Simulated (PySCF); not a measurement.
Run report: SiNH₅S, frequency calculation

System: SiNH₅S.
Method: RKS PBE0-D4/def2-TZVP, density fitting (PySCF 2.14.0).

The geometry comes from this level: PBE0-D4/def2-TZVP.

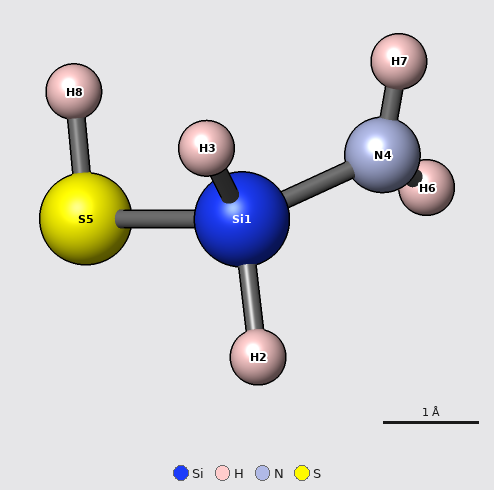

Fig. 1: The structure as given in the input (ball-and-stick view, seen at a tilt; atoms are numbered from 1 in the order of the input). Bond lengths as drawn: H–N 1.01 Å, H–S 1.34 Å, H–Si 1.48 Å, N–Si 1.71 Å and S–Si 2.15 Å.

Summary:

| quantity | value |
| --- | --- |
| outcome | converged |
| total energy | −20278.5592 eV |
| hardware | 4 threads of Arm Neoverse V2, 23 GiB of memory available, shared host |
| wall time | 1.9 min (CPU time 7.2 min) |
| peak memory | 1.8 GiB |

Input file:
```python
import json, numpy as np
from pyscf import gto, scf, dft, mp, cc
EV, BOHR = 27.211386245988, 0.529177210903
mol = gto.M(atom="""
Si -0.935108 0.450884 -0.177204
H -1.641071 -0.698120 -0.791474
H -1.847045 1.583759 0.111222
N -0.275995 -0.006829 1.332772
S 0.435058 1.002288 -1.735878
H 0.382131 -0.766567 1.401579
H -0.097582 0.694184 2.033315
H 0.889475 2.102302 -1.112046
""", basis="def2-tzvp", charge=0, spin=0, max_memory=8670, verbose=0)
def mean_field(mol, dm=None):
    mf = dft.RKS(mol, xc="pbe0").density_fit()
    mf.conv_tol = 1e-9; mf.grids.level = 4
    mf.kernel(dm0=dm)
    if not mf.converged: mf = mf.newton().run(mf.mo_coeff, mf.mo_occ)
    assert mf.converged
    return mf
def d4(mol):
    from pyscf.dispersion.dftd4 import DFTD4Dispersion
    real = gto.M(atom=[(mol.atom_pure_symbol(i), mol.atom_coord(i)) for i in range(8)], unit='B', charge=mol.charge, spin=None, basis='def2-svp', verbose=0)
    r = DFTD4Dispersion(real, xc="pbe0", atm=True).get_dispersion(grad=True); return r["energy"], r["gradient"]
def energy_and_gradient(mol, dm=None):
    mf = mean_field(mol, dm); e, g = d4(mol)
    return mf, (mf.e_tot + e) * EV, (mf.nuc_grad_method().kernel()[:8] + g) * EV / BOHR
out = {}
from pyscf.hessian import thermo
mf = mean_field(mol); n = mol.natm; h = mf.Hessian().kernel(); x0 = mol.atom_coords()
for i in range(n):
    for a in range(3):
        g = []
        for s in (1, -1):
            x = x0.copy(); x[i, a] += s * 0.005; g.append(d4(mol.set_geom_(x, unit='B', inplace=False))[1])
        h[i, :, a, :] += (g[0] - g[1]) / 0.01
for i in range(n): h[i, i] -= h[i].sum(0)  # translational sum rule: the analytic Hessian lacks the grid's response
w = thermo.harmonic_analysis(mol, h, imaginary_freq=False)['freq_wavenumber']; r = w[w > 0] * 1.239842e-4; T = [298.15, 498.15, 698.15, 898.15]
print("Vibrations: " + " ".join(f"{a:.2f}" for a in w) + f" cm⁻¹, zero-point energy {r.sum() / 2:.6f} eV")
A = [r.sum() / 2 + 8.617333e-5 * t * np.log(1 - np.exp(-r / 8.617333e-5 / t)).sum() for t in T]
out.update(energy=(mf.e_tot + d4(mol)[0]) * EV, converged=True, hessian=(h.transpose(0, 2, 1, 3).reshape(3 * n, -1) * EV / BOHR**2).round(5).tolist(), temperatures=T, free_energy=A)
out['s2'] = mf.spin_square()[0]; out['nelec'] = mol.nelec
print(f"Total energy {out['energy']:.6f} eV, <S^2> {out['s2']:.4f}")
json.dump(out, open("out.json", "w"), default=float)
```

Run as:
```bash
OMP_NUM_THREADS=4 python run.py
```

The program's output:
```
Vibrations: 139.15 239.79 258.10 401.38 485.61 498.95 671.53 799.76 861.70 899.39 912.83 929.51 1583.20 2235.18 2246.10 2707.85 3603.68 3698.59 cm⁻¹, zero-point energy 1.436500 eV
Total energy -20278.559237 eV, <S^2> 0.0000
```

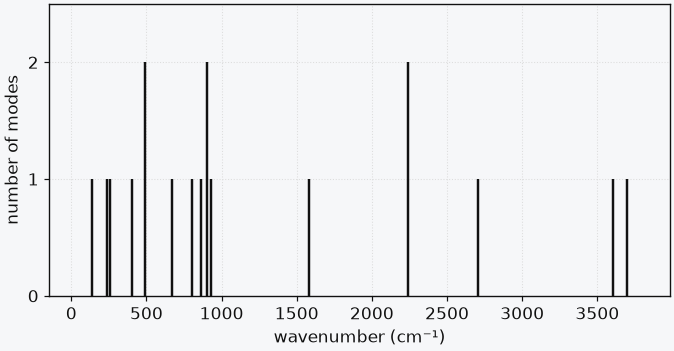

Fig. 2: Harmonic vibrational wavenumbers from the force constants; neighbouring modes closer than 16 cm⁻¹ are counted in one stick. 18 modes from 139 to 3699 cm⁻¹, none imaginary.
